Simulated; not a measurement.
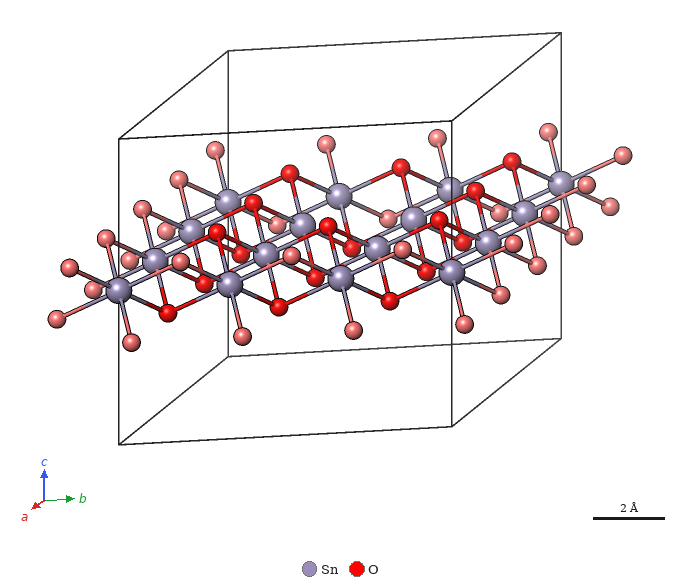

Figure 1. The starting structure (ball-and-stick view of the cell of the calculation, with the vacuum cut short, seen slightly off an axis; neighbours outside the cell are drawn fainter). An atom can appear more than once, as a periodic image.

**Geometry relaxation, with input and output: Sn₉O₁₇ (part 1 of 4)**

Sn₉O₁₇ (slab, 26 atoms in the cell), computed with DFT PBE+D3(BJ), scalar-relativistic, plane waves, PAW, spin-polarised.

It belongs to a series of runs on one base structure; here: O vacancy, atoms relaxed.

The program's output:
```
Engine: dft, aarch64-unknown-linux-gnu
Pseudopotentials: kind: paw
Pseudopotential: Sn, paw, valence charge 14, recommended cutoff 420 eV (normal), Sn.paw
Pseudopotential: O, paw, valence charge 6, recommended cutoff 420 eV (normal), O.paw
Functional definition: PBE
  parameter kappa = 0.804
  parameter beta = 0.06672455060314922
  exchange = pbe_x(kappa = kappa, mu = beta*pi^2/3)
  correlation = pbe_c(beta = beta)
Crystal: 26 atoms, lattice volume = 1613.325 Å³
Basis set: ecut = 420 eV, 31429 PW (Γ), exchange–correlation on 144×144×270 points (8 copies of the dense FFT grid, shifted against one another)
Bands: 141, of which v1, the nominal top of the filled ones, is band 114 counted from 1 (113 counted from 0)
Symmetry: 6 space group operations
k-points: 3 of 9 (time reversal used)
Non-local potential: Sn, projectors of the file, l = 0: 2, l = 1: 2, l = 2: 2, l = 3: 2
Non-local potential: O, projectors of the file, l = 0: 2, l = 1: 2, l = 2: 1
PAW form: soft (Blöchl's): semilocal exchange-correlation on the pseudo side does not see the compensation charge
PAW one-centre angular grid: Sn, 590 points (default); XC on 64 Gauss nodes
PAW one-centre angular grid: O, 110 points (default); XC on 64 Gauss nodes
Initial density: superposition of atomic densities (neutral atoms: chi_scale 0, normalization atom)
Starting moments: Σ|m| = 1.5 μB on 3 of 26 sites
Initial wavefunctions: pseudopotential atomic-orbital guess
Functional: x = pbe(κ = 0.804, μ = 0.2195149727645171), c = pbe(β = 0.06672455060314922)
SCF iter   1: F=—  HF=-63886.844571 eV  |F-HF|=—  |Δ(HF+E_count)|=         —  Δρ=3.70e-2 (↑3.69e-2 ↓3.70e-2)  dr2=9.25e1  dr2_m=4.80e-1  M=0.000 μB ∫|m|=0.103 μB  β_m=0.30  ethr=3.10e-3  p=0.000 e·Å  D=1.83e-8 V/Å  ΔV_dip=-0.00 eV  dr2_dipole=4.27e-2  V_vac-E_F(+/−)=6.88/6.88 eV  ⟨swp⟩=7.7  Hψ=3685  notcnv=0  defer=46
efield: sawtooth ramp at fractional position 0.9800 (placed from the atoms, in the widest stretch of the axis that holds none; the zero of the levels goes with the place), width 0.0400; the density the first Hamiltonian is built on has a dipole p = 0.000 e·Å; the dipole correction subtracts the counter field D = 1.83e-8 V/Å, which shifts the + side's vacuum level by -0.00 eV against the − side's; the planar-averaged density in the ramp window peaks in size at 1.6e-6 e/Å³
preconditioner: auto → Resta (q_TF=auto, 1.969 Å⁻¹)  ε∞=1.6  [insulator: Δε(μ)=1.270 eV  Ē_g=18.475 eV  σ=0.050 eV  W_gap=1.00  n_scr=186 (ndim 8)  ℏωp=14.0 eV  f_vac=0.737  D(μ)=0.00/eV (n_scr^D=0)  ε∞_Penn≈1.6  vacuum switching on, ρ_ref=2.5e-2 e/Å³]
spin=Collinear: Resta preconditioning applied to the charge; magnetization (m = ρ↑ − ρ↓) channel mixes plain (no charge-response kernel on spin).
SCF iter   2: F=—  HF=-63862.290874 eV  |F-HF|=—  |Δ(HF+E_count)|=    2.46e1  Δρ=1.25e-2 (↑1.18e-2 ↓1.25e-2)  dr2=6.75e0  dr2_m=2.37e-1  M=0.000 μB ∫|m|=0.114 μB  β_m=0.30  ethr=3.10e-3  p=0.170 e·Å  D=1.90e-2 V/Å  ΔV_dip=-0.38 eV  dr2_dipole=2.71e-3  V_vac-E_F(+/−)=6.02/6.40 eV  ⟨swp⟩=4.7  Hψ=2238  notcnv=0  defer=110  κ⁻¹=1.0e0(r=1)
SCF iter   3: F=—  HF=-63861.181882 eV  |F-HF|=—  |Δ(HF+E_count)|=    1.11e0  Δρ=8.64e-3 (↑8.05e-3 ↓8.64e-3)  dr2=1.69e0  dr2_m=1.18e-1  M=0.000 μB ∫|m|=0.089 μB  β_m=0.30  ethr=2.96e-3  p=0.116 e·Å  D=1.30e-2 V/Å  ΔV_dip=-0.26 eV  dr2_dipole=4.58e-6  V_vac-E_F(+/−)=5.80/6.06 eV  ⟨swp⟩=2.0  Hψ=1244  notcnv=0  defer=112  κ⁻¹=8.3e-3(r=2)
SCF iter   4: F=—  HF=-63860.977061 eV  |F-HF|=—  |Δ(HF+E_count)|=   2.05e-1  Δρ=2.92e-3 (↑2.68e-3 ↓2.92e-3)  dr2=1.63e-1  dr2_m=5.86e-2  M=0.000 μB ∫|m|=0.060 μB  β_m=0.30  ethr=7.43e-4  p=0.119 e·Å  D=1.33e-2 V/Å  ΔV_dip=-0.27 eV  dr2_dipole=1.52e-3  V_vac-E_F(+/−)=5.58/5.84 eV  ⟨swp⟩=2.0  Hψ=1056  notcnv=0  defer=112  κ⁻¹=3.4e-3(r=3)
SCF iter   5: F=—  HF=-63860.978892 eV  |F-HF|=—  |Δ(HF+E_count)|=   1.83e-3  Δρ=1.48e-3 (↑1.48e-3 ↓1.47e-3)  dr2=1.02e-2  dr2_m=2.91e-2  M=0.000 μB ∫|m|=0.047 μB  β_m=0.30  ethr=7.15e-5  p=0.087 e·Å  D=9.73e-3 V/Å  ΔV_dip=-0.19 eV  dr2_dipole=2.37e-4  V_vac-E_F(+/−)=5.56/5.76 eV  ⟨swp⟩=2.0  Hψ=1106  notcnv=0  defer=112
Mixer restart at iter 5: flushing history
spin-set hold released at iteration 5 (site moments contracting): the magnetisation degrees of freedom join the quasi-Newton model from the next iteration; the mixer history was flushed
SCF iter   6: F=—  HF=-63860.983145 eV  |F-HF|=—  |Δ(HF+E_count)|=   4.25e-3  Δρ=1.05e-3 (↑1.03e-3 ↓1.05e-3)  dr2=4.10e-3  dr2_m=1.44e-2  M=0.000 μB ∫|m|=0.035 μB  β_m=0.61  ethr=4.49e-6  p=0.100 e·Å  D=1.12e-2 V/Å  ΔV_dip=-0.22 eV  dr2_dipole=2.84e-6  V_vac-E_F(+/−)=5.55/5.77 eV  ⟨swp⟩=2.0  Hψ=1291  notcnv=0  defer=112
density mixer auto → msr1: gapped (density of states about μ 0.07 of a free-electron gas's, 186 screened modes)
SCF iter   7: F=—  HF=-63860.994911 eV  |F-HF|=—  |Δ(HF+E_count)|=   1.18e-2  Δρ=6.48e-4 (↑6.48e-4 ↓6.18e-4)  dr2=3.52e-2  dr2_m=2.39e-4  M=0.000 μB ∫|m|=0.010 μB  β_m=0.44  ethr=1.80e-6  p=0.071 e·Å  D=7.93e-3 V/Å  ΔV_dip=-0.16 eV  dr2_dipole=2.60e-3  V_vac-E_F(+/−)=5.58/5.73 eV  ⟨swp⟩=3.0  Hψ=1659  notcnv=0  defer=112
SCF iter   8: F=—  HF=-63860.989042 eV  |F-HF|=—  |Δ(HF+E_count)|=   5.87e-3  Δρ=6.66e-5 (↑6.66e-5 ↓4.69e-5)  dr2=1.70e-4  dr2_m=1.84e-5  M=0.000 μB ∫|m|=0.007 μB  β_m=0.43  ethr=1.80e-6  p=0.103 e·Å  D=1.16e-2 V/Å  ΔV_dip=-0.23 eV  dr2_dipole=9.57e-6  V_vac-E_F(+/−)=5.54/5.77 eV  ⟨swp⟩=3.0  Hψ=1600  notcnv=0  defer=112
iter 9 did not close the SCF: its close was put off for a magnetic moment that had not settled (scf_convergence_deferred on its scf_iter line)
SCF iter   9: F=-63860.989060 eV  HF=-63860.989046 eV  |F-HF|=1.35e-5  |Δ(HF+E_count)|=   4.64e-6  Δρ=3.21e-5 (↑2.63e-5 ↓3.21e-5)  dr2=1.38e-5  dr2_m=7.29e-6  M=0.000 μB ∫|m|=0.004 μB  β_m=0.51  ethr=1.75e-8  p=0.101 e·Å  D=1.13e-2 V/Å  ΔV_dip=-0.23 eV  dr2_dipole=7.85e-9  V_vac-E_F(+/−)=5.54/5.77 eV  ⟨swp⟩=20.3  Hψ=5761  notcnv=0
iter 10 did not close the SCF: its close was put off for a magnetic moment that had not settled (scf_convergence_deferred on its scf_iter line)
SCF iter  10: F=-63860.989063 eV  HF=-63860.989061 eV  |F-HF|=2.51e-6  |Δ(HF+E_count)|=   1.45e-5  Δρ=1.58e-5 (↑1.58e-5 ↓1.34e-5)  dr2=3.70e-6  dr2_m=2.24e-6  M=0.000 μB ∫|m|=0.003 μB  β_m=0.61  ethr=6.06e-9  p=0.101 e·Å  D=1.13e-2 V/Å  ΔV_dip=-0.23 eV  dr2_dipole=1.08e-8  V_vac-E_F(+/−)=5.54/5.77 eV  ⟨swp⟩=4.3  Hψ=2809  notcnv=0
iter 11 did not close the SCF: its close was put off for a magnetic moment that had not settled (scf_convergence_deferred on its scf_iter line)
SCF iter  11: F=-63860.989062 eV  HF=-63860.989066 eV  |F-HF|=3.83e-6  |Δ(HF+E_count)|=   5.11e-6  Δρ=9.73e-6 (↑8.41e-6 ↓9.73e-6)  dr2=4.40e-6  dr2_m=2.46e-7  M=0.000 μB ∫|m|=0.001 μB  β_m=0.51  ethr=1.62e-9  p=0.101 e·Å  D=1.13e-2 V/Å  ΔV_dip=-0.23 eV  dr2_dipole=9.38e-10  V_vac-E_F(+/−)=5.54/5.77 eV  ⟨swp⟩=4.7  Hψ=2783  notcnv=0
SCF iter  12: F=-63860.989065 eV  HF=-63860.989065 eV  |F-HF|=1.54e-7  |Δ(HF+E_count)|=   5.48e-7  Δρ=2.97e-6 (↑2.97e-6 ↓2.68e-6)  dr2=2.14e-7  dr2_m=6.27e-8  M=0.000 μB ∫|m|=0.000 μB  ethr=1.62e-9  p=0.101 e·Å  D=1.13e-2 V/Å  ΔV_dip=-0.23 eV  dr2_dipole=6.26e-11  V_vac-E_F(+/−)=5.54/5.77 eV  ⟨swp⟩=2.3  Hψ=2340  notcnv=0
WARN: the starting moments were not kept: the SCF closed with an absolute magnetisation of 4.6e-4 μB, where they sum to 1.5 μB in size (3 sites). That is at most 0.1 of that sum. Measured as dr2_m measures the in/out step, that magnetisation stands 1.2e-8 eV from none, at or under the dr2_threshold of 4.0e-5 eV: it is no larger than a step whose dr2_m would equal this threshold. The system may hold no moment; this SCF shows only that its start led to no more than that. To try another start: raise the starting moments (crystal.atoms[].spin, magnetization.per_species, magnetization.initial_magnetization, or on a non-collinear deck that types none of these the spinor_matrix: blocks that start its atoms; where the total moment is fixed, keep their sum and leave initial_magnetization as it is; typed ones take the place of any that the run laid by itself, positive ones on a crystal's lanthanoids without a Hubbard term where scf.initial_density.shell_occupations: [] is typed) or, if the notice of its spin-set hold's release reads "site moments contracting" or "site moments show no strong build", lengthen the hold (scf.mixing.spin_hold: { on: { confirm: 4 } }). Each may lead to a state that holds a moment. A second SCF, from the converged charge density, with the starting moments and any scf.initial_density.shell_occupations laid on it anew, would have followed, and was not run: the deck does not ask for one (magnetization.retry_lost_moments is false, the default). To let it run, set magnetization.retry_lost_moments: true and run the deck again, where that key's refused combinations let it; where memory then withholds it, that run's warning says so.
SCF 1 converged in 12 iterations: F = -63860.989065 eV  dr2 = 2.14e-7
  greatest PAW one-centre occupation: 0.996 electrons in one spin orbital (limit 2), on the Sn atom at site 7 (counted from 0), in its partial waves of l = 2
relax step   1: F+E_penalty+E_count = -63860.98906519 eV  Δ(F+E_penalty+E_count) = +0.000e0 eV  max|allowed force component| = 1.796e-1 eV/Å  Δτ_max = 0.0000 Å  (12 SCF iters, dr2 threshold 4.00e-5 eV, accepted)
Initial density: handed on by an earlier stage of this run
Starting moments: Σ|m| = 1.5 μB on 3 of 26 sites; this step starts from the density that it was given
Initial wavefunctions: those handed on with the density
iter 1 solved again at ethr=1.95e-5 eV; its pass at ethr=3.10e-3 eV (dr2=4.45e-2 eV) is discarded
SCF iter   1: F=—  HF=-63861.029310 eV  |F-HF|=—  |Δ(HF+E_count)|=         —  Δρ=1.11e-3 (↑9.12e-4 ↓1.11e-3)  dr2=4.56e-2  dr2_m=1.42e-3  M=0.000 μB ∫|m|=0.008 μB  β_m=0.30  ethr=1.95e-5  p=0.101 e·Å  D=1.13e-2 V/Å  ΔV_dip=-0.23 eV  dr2_dipole=3.79e-5  V_vac-E_F(+/−)=5.65/5.87 eV  ⟨swp⟩=2.0  Hψ=2435  notcnv=0  defer=112
efield: sawtooth ramp at fractional position 0.9800 (handed on by an earlier solve), width 0.0400; the density the first Hamiltonian is built on has a dipole p = 0.101 e·Å; the dipole correction subtracts the counter field D = 1.13e-2 V/Å, which shifts the + side's vacuum level by -0.23 eV against the − side's; the planar-averaged density in the ramp window peaks in size at 2.6e-6 e/Å³
preconditioner: auto → Resta (q_TF=auto, 1.969 Å⁻¹)  ε∞=1.6  [insulator: Δε(μ)=1.531 eV  Ē_g=18.289 eV  σ=0.050 eV  W_gap=1.00  n_scr=186 (ndim 8)  ℏωp=14.0 eV  f_vac=0.756  D(μ)=0.00/eV (n_scr^D=0)  ε∞_Penn≈1.6  vacuum switching on, ρ_ref=2.4e-2 e/Å³]
spin=Collinear: Resta preconditioning applied to the charge; magnetization (m = ρ↑ − ρ↓) channel mixes plain (no charge-response kernel on spin).
SCF iter   2: F=—  HF=-63861.018363 eV  |F-HF|=—  |Δ(HF+E_count)|=   1.09e-2  Δρ=7.34e-4 (↑5.89e-4 ↓7.34e-4)  dr2=1.60e-2  dr2_m=7.13e-4  M=0.000 μB ∫|m|=0.008 μB  β_m=0.30  ethr=1.95e-5  p=0.096 e·Å  D=1.07e-2 V/Å  ΔV_dip=-0.22 eV  dr2_dipole=1.25e-5  V_vac-E_F(+/−)=5.66/5.88 eV  ⟨swp⟩=2.5  Hψ=1000  notcnv=0  defer=112  κ⁻¹=1.0e0(r=1)
density mixer auto → broyden: gapped, where msr1 would fit the directions that read negative (density of states about μ 0.06 of a free-electron gas's, 186 screened modes)
SCF iter   3: F=—  HF=-63861.013858 eV  |F-HF|=—  |Δ(HF+E_count)|=   4.50e-3  Δρ=3.46e-4 (↑2.73e-4 ↓3.46e-4)  dr2=2.61e-3  dr2_m=1.89e-4  M=0.000 μB ∫|m|=0.004 μB  β_m=0.30  ethr=7.00e-6  p=0.091 e·Å  D=1.02e-2 V/Å  ΔV_dip=-0.20 eV  dr2_dipole=4.33e-8  V_vac-E_F(+/−)=5.68/5.88 eV  ⟨swp⟩=2.0  Hψ=1043  notcnv=0  defer=112  κ⁻¹=3.1e-1(r=2)
SCF iter   4: F=—  HF=-63861.013387 eV  |F-HF|=—  |Δ(HF+E_count)|=   4.71e-4  Δρ=1.27e-4 (↑1.11e-4 ↓1.27e-4)  dr2=3.22e-4  dr2_m=2.94e-5  M=0.000 μB ∫|m|=0.002 μB  β_m=0.30  ethr=1.15e-6  p=0.090 e·Å  D=1.00e-2 V/Å  ΔV_dip=-0.20 eV  dr2_dipole=4.89e-7  V_vac-E_F(+/−)=5.68/5.88 eV  ⟨swp⟩=2.0  Hψ=1154  notcnv=0  defer=112  κ⁻¹=1.1e-2(r=3)
SCF iter   5: F=—  HF=-63861.013256 eV  |F-HF|=—  |Δ(HF+E_count)|=   1.31e-4  Δρ=3.67e-5 (↑3.66e-5 ↓3.67e-5)  dr2=3.13e-5  dr2_m=3.23e-6  M=0.000 μB ∫|m|=0.001 μB  β_m=0.30  ethr=1.41e-7  p=0.091 e·Å  D=1.02e-2 V/Å  ΔV_dip=-0.20 eV  dr2_dipole=3.46e-8  V_vac-E_F(+/−)=5.68/5.88 eV  ⟨swp⟩=3.0  Hψ=1733  notcnv=0  defer=112  κ⁻¹=2.4e-3(r=4)
SCF iter   6: F=—  HF=-63861.013262 eV  |F-HF|=—  |Δ(HF+E_count)|=   6.47e-6  Δρ=1.42e-5 (↑1.42e-5 ↓1.18e-5)  dr2=5.94e-6  dr2_m=3.62e-7  M=0.000 μB ∫|m|=0.001 μB  β_m=0.30  ethr=1.37e-8  p=0.091 e·Å  D=1.02e-2 V/Å  ΔV_dip=-0.20 eV  dr2_dipole=1.36e-8  V_vac-E_F(+/−)=5.68/5.88 eV  ⟨swp⟩=2.7  Hψ=1121  notcnv=0  defer=112  κ⁻¹=2.9e-4(r=5)
iter 7 did not close the SCF: its close was put off for a magnetic moment that had not settled (scf_convergence_deferred on its scf_iter line)
SCF iter   7: F=-63861.013263 eV  HF=-63861.013263 eV  |F-HF|=1.10e-7  |Δ(HF+E_count)|=   9.60e-7  Δρ=4.78e-6 (↑4.78e-6 ↓4.22e-6)  dr2=6.65e-7  dr2_m=4.96e-8  M=0.000 μB ∫|m|=0.000 μB  β_m=0.30  ethr=8.84e-10  p=0.091 e·Å  D=1.02e-2 V/Å  ΔV_dip=-0.20 eV  dr2_dipole=9.95e-9  V_vac-E_F(+/−)=5.68/5.88 eV  ⟨swp⟩=19.7  Hψ=4795  notcnv=0  κ⁻¹=8.7e-5(r=6)
iter 8 did not close the SCF: its close was put off for a magnetic moment that had not settled (scf_convergence_deferred on its scf_iter line)
SCF iter   8: F=-63861.013263 eV  HF=-63861.013263 eV  |F-HF|=5.73e-8  |Δ(HF+E_count)|=   2.11e-7  Δρ=2.98e-6 (↑2.64e-6 ↓2.98e-6)  dr2=1.72e-7  dr2_m=1.95e-8  M=0.000 μB ∫|m|=0.000 μB  β_m=0.30  ethr=2.91e-10  p=0.091 e·Å  D=1.02e-2 V/Å  ΔV_dip=-0.20 eV  dr2_dipole=2.27e-12  V_vac-E_F(+/−)=5.68/5.88 eV  ⟨swp⟩=2.3  Hψ=2399  notcnv=0  κ⁻¹=5.0e-6(r=7)
iter 9 did not close the SCF: its close was put off for a magnetic moment that had not settled (scf_convergence_deferred on its scf_iter line)
SCF iter   9: F=-63861.013263 eV  HF=-63861.013263 eV  |F-HF|=1.11e-8  |Δ(HF+E_count)|=   7.53e-8  Δρ=1.14e-6 (↑9.59e-7 ↓1.14e-6)  dr2=2.11e-8  dr2_m=5.00e-9  M=0.000 μB ∫|m|=0.000 μB  β_m=0.30  ethr=7.56e-11  p=0.091 e·Å  D=1.02e-2 V/Å  ΔV_dip=-0.20 eV  dr2_dipole=2.65e-10  V_vac-E_F(+/−)=5.68/5.88 eV  ⟨swp⟩=2.0  Hψ=2318  notcnv=0  κ⁻¹=1.9e-6(r=8)
SCF iter  10: F=-63861.013263 eV  HF=-63861.013263 eV  |F-HF|=1.36e-9  |Δ(HF+E_count)|=   1.48e-8  Δρ=4.63e-7 (↑4.06e-7 ↓4.63e-7)  dr2=2.95e-9  dr2_m=1.51e-9  M=0.000 μB ∫|m|=0.000 μB  ethr=9.27e-12  p=0.091 e·Å  D=1.02e-2 V/Å  ΔV_dip=-0.20 eV  dr2_dipole=2.37e-16  V_vac-E_F(+/−)=5.68/5.88 eV  ⟨swp⟩=2.0  Hψ=2353  notcnv=0
the starting moments were not kept: the SCF closed with an absolute magnetisation of 7.1e-5 μB, where they sum to 1.5 μB in size (3 sites). That is at most 0.1 of that sum. Measured as dr2_m measures the in/out step, that magnetisation stands 3.4e-10 eV from none, at or under the dr2_threshold of 2.0e-6 eV: it is no larger than a step whose dr2_m would equal this threshold.
SCF 2 converged in 10 iterations: F = -63861.013263 eV  dr2 = 2.95e-9
relax step   2: F+E_penalty+E_count = -63861.01326334 eV  Δ(F+E_penalty+E_count) = -2.420e-2 eV  max|allowed force component| = 1.737e-1 eV/Å  Δτ_max = 0.0346 Å  (10 SCF iters, dr2 threshold 2.02e-6 eV, accepted)
```

Cost: the PBE+D3(BJ) relaxation behind this (26 atoms in its input) needed 3.5 min (wall time) on 4 threads of Arm Neoverse V2, with a peak memory of 4.6 GiB. Launch command: `dft run input.yaml --threads 4 --pin off --max-ram 8847MiB --backend cpu --events-out ev --progress --plain --runs-dir out`. The host was shared, so the time is rough. The program was a development build.
